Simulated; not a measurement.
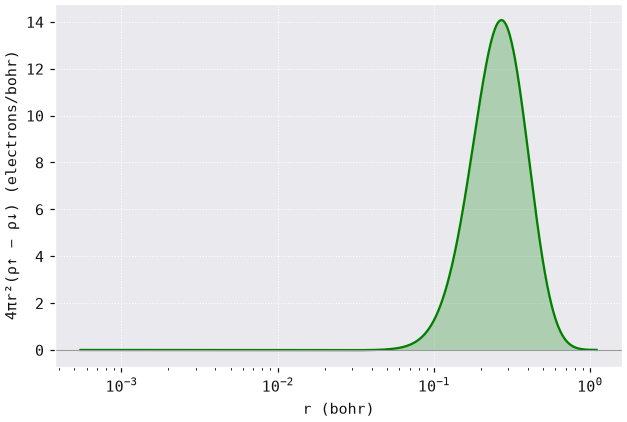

System: U³⁶⁺ (Z = 92, 56 electrons), configuration [Kr] 4d10 4f10 (high spin). Theory: scalar-relativistic Kohn-Sham, PBE, spin-polarised, spherical densities, point nucleus (computed with the in-house radial solver).

```
Z 92
configuration [Kr] 4d10 4f10
relativity scalar-relativistic
functional pbe,pbe
spin polarised
nucleus point
c 137.035999084
```

The plot shows the radial spin density.

### Describe it and give its main numbers.

The curve integrates to 4 unpaired electrons, held by 4f (+4). Its largest value, 14.1 electrons/bohr, lies near r = 0.27 bohr. Regions of the opposite sign are negligible.

Timing: the run behind this took 0.24 s of wall time on one thread (processor not recorded).
